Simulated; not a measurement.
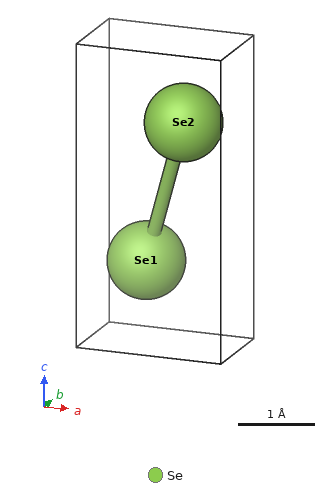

The input geometry (ball-and-stick view of the cell of the calculation, seen slightly off an axis; atoms are numbered from 1 in the order of the input).

Geometry relaxation, with input and output: Se (part 1 of 2)

- system: Se (P6₃/mmc, 2 atoms in the cell)
- method: DFT, PBE, PAW with the program's earlier generated frozen-core files (soft_1), scalar-relativistic, PAW set soft_1, no spin polarisation

The structure was built on a prototype by a generator; it need not be a known phase. It belongs to a series of runs on one base structure; here: cell and atoms relaxed from a first guess. Figures and captions count atoms from 1; the log counts them from 0 in places.

### Input
```yaml
crystal:
  lattice:
    - [2.5123336524, 0.0, 0.0]
    - [-1.2561668262, 2.1757447658, 0.0]
    - [0.0, 0.0, 4.0699805169]
  atoms:
    - { symbol: Se, position: [0.3333333333, 0.6666666667, 0.25] }
    - { symbol: Se, position: [0.6666666667, 0.3333333333, 0.75] }
kpoints:
  mp_grid: { grid: [19, 19, 10] }
scf:
  occupations: { method: fermi_dirac, width: 0.03 }
hamiltonian:
  xc: pbe
  pseudopotentials: { kind: paw, paw: { folder: soft_1 } }
output:
  forces: true
  stress: true
relax:
  f_tol: 0.005
  max_steps: 80
  cell: {}
```

Run on 1 thread of Intel Xeon (Sapphire Rapids), 64 GiB of memory available, shared host.

Run as:
```bash
dft run input.yaml --threads 1 --pin off --max-ram 2048MiB --backend cpu --events-out ev --progress --plain --runs-dir out
```

### The program's output
```
Engine: dft, x86_64-unknown-linux-gnu
Pseudopotentials: kind: paw
Pseudopotential: Se, paw, valence charge 16, recommended cutoff 420 eV (normal), [file]
Functional definition: PBE
  parameter kappa = 0.804
  parameter beta = 0.06672455060314922
  exchange = pbe_x(kappa = kappa, mu = beta*pi^2/3)
  correlation = pbe_c(beta = beta)
Crystal: 2 atoms, lattice volume = 22.247 Å³
Basis set: ecut = 420 eV, 415 PW (Γ), exchange–correlation on 36×36×60 points (8 copies of the dense FFT grid, shifted against one another)
Bands: 20, of which v1, the nominal top of the filled ones, is band 16 counted from 1 (15 counted from 0)
Symmetry: 24 space group operations
Space group: P63/mmc (ITA 194), of the structure as read, at distance tolerance 2.8e-5 Å
k-points: 240 of 3610
Non-local potential: Se, projectors of the file, l = 0: 2, l = 1: 2, l = 2: 3, l = 3: 1
PAW form: soft (Blöchl's): semilocal exchange-correlation on the pseudo side does not see the compensation charge
PAW one-centre angular grid: Se, 590 points (default); XC on 64 Gauss nodes
Initial density: superposition of atomic densities (chi_scale 0.1, normalization cell)
Initial wavefunctions: pseudopotential atomic-orbital guess
Functional: x = pbe(κ = 0.804, μ = 0.2195149727645171), c = pbe(β = 0.06672455060314922)
SCF iter   1: F=—  HF=-10931.272719 eV  |F-HF|=—  |Δ(HF+E_count)|=         —  Δρ=1.45e-2  dr2=2.18e-2  ethr=3.10e-3  ⟨swp⟩=5.8  Hψ=22812  notcnv=0
preconditioner: auto → none  [metal: Δε(μ)=0.015 eV  Ē_g=15.093 eV  σ=0.030 eV  W_gap=0.12  n_scr=8 (ndim 8)  ℏωp=27.3 eV  f_vac=0.000  D(μ)=0.60/eV (n_scr^D=2)  sad-step TF]
SCF iter   2: F=—  HF=-10931.260053 eV  |F-HF|=—  |Δ(HF+E_count)|=   1.27e-2  Δρ=9.99e-3  dr2=1.08e-2  ethr=6.82e-5  ⟨swp⟩=2.5  Hψ=11631  notcnv=0  defer=83
SCF iter   3: F=—  HF=-10931.262046 eV  |F-HF|=—  |Δ(HF+E_count)|=   1.99e-3  Δρ=2.85e-3  dr2=8.91e-4  ethr=3.36e-5  ⟨swp⟩=3.0  Hψ=7605  notcnv=0  defer=83
SCF iter   4: F=—  HF=-10931.262637 eV  |F-HF|=—  |Δ(HF+E_count)|=   5.91e-4  Δρ=2.82e-4  dr2=8.61e-6  ethr=2.78e-6  ⟨swp⟩=2.1  Hψ=8920  notcnv=0  defer=83
SCF iter   5: F=—  HF=-10931.262624 eV  |F-HF|=—  |Δ(HF+E_count)|=   1.27e-5  Δρ=1.85e-5  dr2=1.86e-8  ethr=2.69e-8  ⟨swp⟩=2.0  Hψ=8519  notcnv=0  defer=83
SCF iter   6: F=-10931.262624 eV  HF=-10931.262624 eV  |F-HF|=1.24e-9  |Δ(HF+E_count)|=   1.05e-9  Δρ=1.26e-6  dr2=1.07e-10  ethr=5.83e-11  ⟨swp⟩=2.9  Hψ=19766  notcnv=0
SCF 1 converged in 6 iterations: F = -10931.262624 eV  dr2 = 1.07e-10
  greatest PAW one-centre occupation: 1.000 electrons in one spin orbital (limit 2), on the Se atom at site 1 (counted from 0), in its partial waves of l = 2
relax step   1: F+E_penalty+E_count = -10931.26262433 eV  Δ(F+E_penalty+E_count) = +0.000e0 eV  max|allowed force component| = 1.677e-17 eV/Å  Δτ_max = 0.0000 Å  P = +163.800 GPa  Ω = 22.247 Å³  (6 SCF iters, dr2 threshold 1.00e-7 eV, accepted)
Crystal: 2 atoms, lattice volume = 25.495 Å³
Basis set: ecut = 420 eV, 525 PW (Γ), exchange–correlation on 36×36×60 points (8 copies of the dense FFT grid, shifted against one another)
Initial density: handed on by an earlier stage of this run
Initial wavefunctions: those handed on with the density
iter 1 solved again at ethr=8.33e-6 eV; its pass at ethr=3.10e-3 eV (dr2=2.67e-3 eV) is discarded
SCF iter   1: F=—  HF=-10933.818972 eV  |F-HF|=—  |Δ(HF+E_count)|=         —  Δρ=4.48e-3  dr2=2.61e-3  ethr=8.33e-6  ⟨swp⟩=2.2  Hψ=35265  notcnv=0
preconditioner: auto → none  [metal: Δε(μ)=0.007 eV  Ē_g=13.917 eV  σ=0.030 eV  W_gap=0.06  n_scr=8 (ndim 8)  ℏωp=25.5 eV  f_vac=0.000  D(μ)=0.71/eV (n_scr^D=2)]
SCF iter   2: F=—  HF=-10933.817997 eV  |F-HF|=—  |Δ(HF+E_count)|=   9.75e-4  Δρ=2.44e-3  dr2=7.26e-4  ethr=8.14e-6  ⟨swp⟩=2.0  Hψ=9606  notcnv=0
SCF iter   3: F=—  HF=-10933.818462 eV  |F-HF|=—  |Δ(HF+E_count)|=   4.64e-4  Δρ=5.99e-4  dr2=4.77e-5  ethr=2.27e-6  ⟨swp⟩=3.0  Hψ=9602  notcnv=0
SCF iter   4: F=—  HF=-10933.818501 eV  |F-HF|=—  |Δ(HF+E_count)|=   3.94e-5  Δρ=6.12e-5  dr2=5.31e-7  ethr=1.49e-7  ⟨swp⟩=2.0  Hψ=9597  notcnv=0
iter 5 did not close the SCF: its close was put off for the readings that it lacked (scf_convergence_deferred on its scf_iter line)
SCF iter   5: F=-10933.818501 eV  HF=-10933.818501 eV  |F-HF|=1.68e-9  |Δ(HF+E_count)|=   3.00e-9  Δρ=6.68e-6  dr2=4.70e-9  ethr=1.66e-9  ⟨swp⟩=2.0  Hψ=8603  notcnv=0
SCF iter   6: F=-10933.818501 eV  HF=-10933.818501 eV  |F-HF|=1.78e-10  |Δ(HF+E_count)|=  7.15e-10  Δρ=9.60e-7  dr2=1.92e-10  ethr=1.47e-11  ⟨swp⟩=2.0  Hψ=17659  notcnv=0
SCF 2 converged in 6 iterations: F = -10933.818501 eV  dr2 = 1.92e-10
[... from here on the iterations of each SCF are left out, up to the last one ...]
relax step   2: F+E_penalty+E_count = -10933.81850132 eV  Δ(F+E_penalty+E_count) = -2.556e0 eV  max|allowed force component| = 1.214e-17 eV/Å  Δτ_max = 0.0000 Å  P = +94.176 GPa  Ω = 25.495 Å³  energy of the carried Pulay correction = -2.735e-3 eV  (6 SCF iters, dr2 threshold 2.00e-7 eV, accepted)
Crystal: 2 atoms, lattice volume = 28.997 Å³
Basis set: ecut = 420 eV, 573 PW (Γ), exchange–correlation on 36×36×60 points (8 copies of the dense FFT grid, shifted against one another)
preconditioner: auto → none  [metal: Δε(μ)=0.006 eV  Ē_g=12.976 eV  σ=0.030 eV  W_gap=0.05  n_scr=8 (ndim 8)  ℏωp=23.9 eV  f_vac=0.000  D(μ)=1.05/eV (n_scr^D=2)]
SCF 3 converged in 6 iterations: F = -10935.376269 eV  dr2 = 8.72e-11
relax step   3: F+E_penalty+E_count = -10935.37626922 eV  Δ(F+E_penalty+E_count) = -1.558e0 eV  max|allowed force component| = 4.048e-18 eV/Å  Δτ_max = 0.0000 Å  P = +51.353 GPa  Ω = 28.997 Å³  energy of the carried Pulay correction = -5.295e-3 eV  (6 SCF iters, dr2 threshold 2.00e-7 eV, accepted)
Crystal: 2 atoms, lattice volume = 32.608 Å³
Basis set: ecut = 420 eV, 627 PW (Γ), exchange–correlation on 36×36×60 points (8 copies of the dense FFT grid, shifted against one another)
preconditioner: auto → none  [metal: Δε(μ)=0.015 eV  Ē_g=12.223 eV  σ=0.030 eV  W_gap=0.13  n_scr=8 (ndim 8)  ℏωp=22.5 eV  f_vac=0.000  D(μ)=0.96/eV (n_scr^D=2)]
SCF 4 converged in 6 iterations: F = -10936.229366 eV  dr2 = 2.28e-10
relax step   4: F+E_penalty+E_count = -10936.22936599 eV  Δ(F+E_penalty+E_count) = -8.531e-1 eV  max|allowed force component| = 4.626e-18 eV/Å  Δτ_max = 0.0000 Å  P = +24.931 GPa  Ω = 32.608 Å³  energy of the carried Pulay correction = -7.589e-3 eV  (6 SCF iters, dr2 threshold 2.00e-7 eV, accepted)
Crystal: 2 atoms, lattice volume = 36.102 Å³
Basis set: ecut = 420 eV, 699 PW (Γ), exchange–correlation on 36×36×60 points (8 copies of the dense FFT grid, shifted against one another)
preconditioner: auto → none  [metal: Δε(μ)=0.003 eV  Ē_g=11.642 eV  σ=0.030 eV  W_gap=0.02  n_scr=8 (ndim 8)  ℏωp=21.4 eV  f_vac=0.000  D(μ)=1.42/eV (n_scr^D=8)]
SCF 5 converged in 6 iterations: F = -10936.606892 eV  dr2 = 2.24e-10
relax step   5: F+E_penalty+E_count = -10936.60689201 eV  Δ(F+E_penalty+E_count) = -3.775e-1 eV  max|allowed force component| = 8.095e-18 eV/Å  Δτ_max = 0.0000 Å  P = +8.243 GPa  Ω = 36.102 Å³  energy of the carried Pulay correction = -9.527e-3 eV  (6 SCF iters, dr2 threshold 2.00e-7 eV, accepted)
Crystal: 2 atoms, lattice volume = 37.237 Å³
Basis set: ecut = 420 eV, 723 PW (Γ), exchange–correlation on 36×36×60 points (8 copies of the dense FFT grid, shifted against one another)
preconditioner: auto → none  [metal: Δε(μ)=0.005 eV  Ē_g=11.485 eV  σ=0.030 eV  W_gap=0.04  n_scr=8 (ndim 8)  ℏωp=21.1 eV  f_vac=0.000  D(μ)=1.50/eV (n_scr^D=8)]
SCF 6 converged in 6 iterations: F = -10936.706451 eV  dr2 = 1.07e-11
relax step   6: F+E_penalty+E_count = -10936.70645092 eV  Δ(F+E_penalty+E_count) = -9.956e-2 eV  max|allowed force component| = 9.252e-18 eV/Å  Δτ_max = 0.0000 Å  P = +3.724 GPa  Ω = 37.237 Å³  energy of the carried Pulay correction = -1.006e-2 eV  (6 SCF iters, dr2 threshold 2.00e-7 eV, accepted)
Crystal: 2 atoms, lattice volume = 38.287 Å³
Basis set: ecut = 420 eV, 735 PW (Γ), exchange–correlation on 36×36×60 points (8 copies of the dense FFT grid, shifted against one another)
preconditioner: auto → none  [metal: Δε(μ)=0.023 eV  Ē_g=11.400 eV  σ=0.030 eV  W_gap=0.18  n_scr=8 (ndim 8)  ℏωp=20.8 eV  f_vac=0.001  D(μ)=1.49/eV (n_scr^D=8)]
SCF 7 converged in 6 iterations: F = -10936.805226 eV  dr2 = 3.42e-11
relax step   7: F+E_penalty+E_count = -10936.80522573 eV  Δ(F+E_penalty+E_count) = -9.877e-2 eV  max|allowed force component| = 4.626e-18 eV/Å  Δτ_max = 0.0000 Å  P = -1.013 GPa  Ω = 38.287 Å³  energy of the carried Pulay correction = -1.047e-2 eV  (6 SCF iters, dr2 threshold 2.00e-7 eV, accepted)
Crystal: 2 atoms, lattice volume = 38.426 Å³
Basis set: ecut = 420 eV, 745 PW (Γ), exchange–correlation on 36×36×60 points (8 copies of the dense FFT grid, shifted against one another)
preconditioner: auto → none  [metal: Δε(μ)=0.013 eV  Ē_g=11.474 eV  σ=0.030 eV  W_gap=0.11  n_scr=8 (ndim 8)  ℏωp=20.8 eV  f_vac=0.001  D(μ)=1.16/eV (n_scr^D=8)]
SCF 8 converged in 6 iterations: F = -10936.843783 eV  dr2 = 2.21e-10
relax step   8: F+E_penalty+E_count = -10936.84378349 eV  Δ(F+E_penalty+E_count) = -3.856e-2 eV  max|allowed force component| = 9.252e-18 eV/Å  Δτ_max = 0.0000 Å  P = -2.579 GPa  Ω = 38.426 Å³  energy of the carried Pulay correction = -1.044e-2 eV  (6 SCF iters, dr2 threshold 2.00e-7 eV, accepted)
Crystal: 2 atoms, lattice volume = 37.569 Å³
preconditioner: auto → none  [metal: Δε(μ)=0.021 eV  Ē_g=11.590 eV  σ=0.030 eV  W_gap=0.17  n_scr=8 (ndim 8)  ℏωp=21.0 eV  f_vac=0.001  D(μ)=1.07/eV (n_scr^D=8)]
SCF 9 converged in 6 iterations: F = -10936.848311 eV  dr2 = 2.46e-12
relax step   9: F+E_penalty+E_count = -10936.84831089 eV  Δ(F+E_penalty+E_count) = -4.527e-3 eV  max|allowed force component| = 1.272e-17 eV/Å  Δτ_max = 0.0000 Å  P = +1.071 GPa  Ω = 37.569 Å³  energy of the carried Pulay correction = -1.001e-2 eV  (6 SCF iters, dr2 threshold 2.00e-7 eV, accepted)
Crystal: 2 atoms, lattice volume = 37.851 Å³
preconditioner: auto → none  [metal: Δε(μ)=0.005 eV  Ē_g=11.549 eV  σ=0.030 eV  W_gap=0.04  n_scr=8 (ndim 8)  ℏωp=20.9 eV  f_vac=0.001  D(μ)=1.10/eV (n_scr^D=8)]
SCF 10 converged in 6 iterations: F = -10936.848976 eV  dr2 = 2.55e-12
relax step  10: F+E_penalty+E_count = -10936.84897626 eV  Δ(F+E_penalty+E_count) = -6.654e-4 eV  max|allowed force component| = 4.012e-18 eV/Å  Δτ_max = 0.0000 Å  P = -0.151 GPa  Ω = 37.851 Å³  energy of the carried Pulay correction = -1.015e-2 eV  (6 SCF iters, dr2 threshold 2.00e-7 eV, accepted)
Crystal: 2 atoms, lattice volume = 37.816 Å³
preconditioner: auto → none  [metal: Δε(μ)=0.005 eV  Ē_g=11.554 eV  σ=0.030 eV  W_gap=0.04  n_scr=8 (ndim 8)  ℏωp=20.9 eV  f_vac=0.001  D(μ)=1.10/eV (n_scr^D=8)]
SCF 11 converged in 6 iterations: F = -10936.849009 eV  dr2 = 2.39e-14
relax step  11: F+E_penalty+E_count = -10936.84900921 eV  Δ(F+E_penalty+E_count) = -3.295e-5 eV  max|allowed force component| = 1.272e-17 eV/Å  Δτ_max = 0.0000 Å  P = +0.002 GPa  Ω = 37.816 Å³  energy of the carried Pulay correction = -1.014e-2 eV  (6 SCF iters, dr2 threshold 6.34e-8 eV, accepted)
Basis set: ecut = 420 eV, 745 PW (Γ), exchange–correlation on 48×48×60 points (8 copies of the dense FFT grid, shifted against one another)
Initial wavefunctions: pseudopotential atomic-orbital guess (no wavefunctions were taken with the density)
preconditioner: auto → none  [metal: Δε(μ)=0.018 eV  Ē_g=11.556 eV  σ=0.030 eV  W_gap=0.15  n_scr=8 (ndim 8)  ℏωp=20.9 eV  f_vac=0.001  D(μ)=1.12/eV (n_scr^D=8)]
SCF 12 converged in 8 iterations: F = -10937.121824 eV  dr2 = 1.47e-12
relax step  12: F+E_penalty+E_count = -10937.12182367 eV  Δ(F+E_penalty+E_count) = -2.728e-1 eV  max|allowed force component| = 1.388e-17 eV/Å  Δτ_max = 0.0000 Å  P = +9.150 GPa  Ω = 37.816 Å³  stress off target by 1.24e1 GPa  SCF on the basis re-selected at this cell (its energy is not comparable with the rows above)  (8 SCF iters)
basis re-selected at this cell: Δ(F+E_penalty+E_count) = -2.728e-1 eV, ΔP = +9.149 GPa vs the last step (what re-selecting the basis moved, of the pressure what is left beyond the Pulay correction that the steps carried, after the strain that the cell walked since its last selection, with what the two solves' SCF thresholds leave and, on support functions, any second-order correction that the steps lacked; it is no measure of the basis error at this ecutwfc). The dense FFT grid was sized anew with the basis: this SCF ran on 24×24×30 points, the steps before it on 18×18×30, so part of this shift can come from that change (see relax.cell in the input reference). This SCF's stress stands 1.24e1 GPa from its target on what of the cell is left free (relax.cell.stress_tol is 5.00e-2 GPa) and its largest allowed force component is 1.39e-17 eV/Å (relax.f_tol is 5.00e-3 eV/Å): not within both, so this SCF does not close the relaxation
Crystal: 2 atoms, lattice volume = 39.952 Å³
Basis set: ecut = 420 eV, 793 PW (Γ), exchange–correlation on 48×48×60 points (8 copies of the dense FFT grid, shifted against one another)
preconditioner: auto → none  [metal: Δε(μ)=0.009 eV  Ē_g=11.325 eV  σ=0.030 eV  W_gap=0.07  n_scr=8 (ndim 8)  ℏωp=20.4 eV  f_vac=0.000  D(μ)=1.16/eV (n_scr^D=8)]
SCF 13 converged in 6 iterations: F = -10937.290472 eV  dr2 = 3.84e-11
relax step  13: F+E_penalty+E_count = -10937.29047189 eV  Δ(F+E_penalty+E_count) = -1.686e-1 eV  max|allowed force component| = 8.890e-18 eV/Å  Δτ_max = 0.0000 Å  P = +5.262 GPa  Ω = 39.952 Å³  energy of the carried Pulay correction = -2.600e-4 eV  (6 SCF iters, dr2 threshold 2.00e-7 eV, accepted)
Crystal: 2 atoms, lattice volume = 41.873 Å³
Basis set: ecut = 420 eV, 823 PW (Γ), exchange–correlation on 48×48×60 points (8 copies of the dense FFT grid, shifted against one another)
preconditioner: auto → none  [metal: Δε(μ)=0.018 eV  Ē_g=11.179 eV  σ=0.030 eV  W_gap=0.15  n_scr=8 (ndim 8)  ℏωp=19.9 eV  f_vac=0.000  D(μ)=0.90/eV (n_scr^D=2)]
SCF 14 converged in 6 iterations: F = -10937.399661 eV  dr2 = 1.04e-10
relax step  14: F+E_penalty+E_count = -10937.39966111 eV  Δ(F+E_penalty+E_count) = -1.092e-1 eV  max|allowed force component| = 9.252e-18 eV/Å  Δτ_max = 0.0000 Å  P = +2.822 GPa  Ω = 41.873 Å³  energy of the carried Pulay correction = -5.543e-4 eV  (6 SCF iters, dr2 threshold 2.00e-7 eV, accepted)
Crystal: 2 atoms, lattice volume = 43.755 Å³
Basis set: ecut = 420 eV, 841 PW (Γ), exchange–correlation on 48×48×60 points (8 copies of the dense FFT grid, shifted against one another)
eigensolver tolerance schedule calibrated: the retry pair's looser diagonalisation under-reported the residual by θ = 0.46 (0.13/decade); ethr = c·dr2/N_el runs at the constant in force after the calibration composes with the one it found (an armed cap, an earlier calibration), c = 5.8e-2
preconditioner: auto → Kerker (q_TF=auto, 2.590 Å⁻¹)  [metal: Δε(μ)=0.011 eV  Ē_g=11.040 eV  σ=0.030 eV  W_gap=0.09  n_scr=20 (ndim 8)  ℏωp=19.4 eV  f_vac=0.006  D(μ)=0.86/eV (n_scr^D=2)]
SCF 15 converged in 6 iterations: F = -10937.446797 eV  dr2 = 1.43e-8
relax step  15: F+E_penalty+E_count = -10937.44679743 eV  Δ(F+E_penalty+E_count) = -4.714e-2 eV  max|allowed force component| = 8.384e-18 eV/Å  Δτ_max = 0.0000 Å  P = +0.926 GPa  Ω = 43.755 Å³  energy of the carried Pulay correction = -9.086e-4 eV  (6 SCF iters, dr2 threshold 2.00e-7 eV, accepted)
Crystal: 2 atoms, lattice volume = 44.693 Å³
Basis set: ecut = 420 eV, 877 PW (Γ), exchange–correlation on 48×48×60 points (8 copies of the dense FFT grid, shifted against one another)
preconditioner: auto → LDOS  [metal: Δε(μ)=0.012 eV  Ē_g=10.959 eV  σ=0.030 eV  W_gap=0.10  n_scr=20 (ndim 8)  ℏωp=19.2 eV  f_vac=0.014  D(μ)=0.79/eV (n_scr^D=2)  β→1.0]
SCF 16 converged in 4 iterations: F = -10937.451074 eV  dr2 = 1.69e-8
relax step  16: F+E_penalty+E_count = -10937.45107401 eV  Δ(F+E_penalty+E_count) = -4.277e-3 eV  max|allowed force component| = 5.710e-18 eV/Å  Δτ_max = 0.0000 Å  P = -0.093 GPa  Ω = 44.693 Å³  energy of the carried Pulay correction = -1.114e-3 eV  (4 SCF iters, dr2 threshold 2.00e-7 eV, accepted)
Crystal: 2 atoms, lattice volume = 44.641 Å³
preconditioner: auto → LDOS  [metal: Δε(μ)=0.013 eV  Ē_g=10.964 eV  σ=0.030 eV  W_gap=0.10  n_scr=20 (ndim 8)  ℏωp=19.3 eV  f_vac=0.014  D(μ)=0.79/eV (n_scr^D=2)  β→1.0]
SCF 17 converged in 3 iterations: F = -10937.451106 eV  dr2 = 4.36e-9
```

Run time: the run behind this (2 atoms in its input) needed 90 s (wall time) on one thread of Intel Xeon Platinum 8488C (Sapphire Rapids). The machine was shared, and the program was a development build.
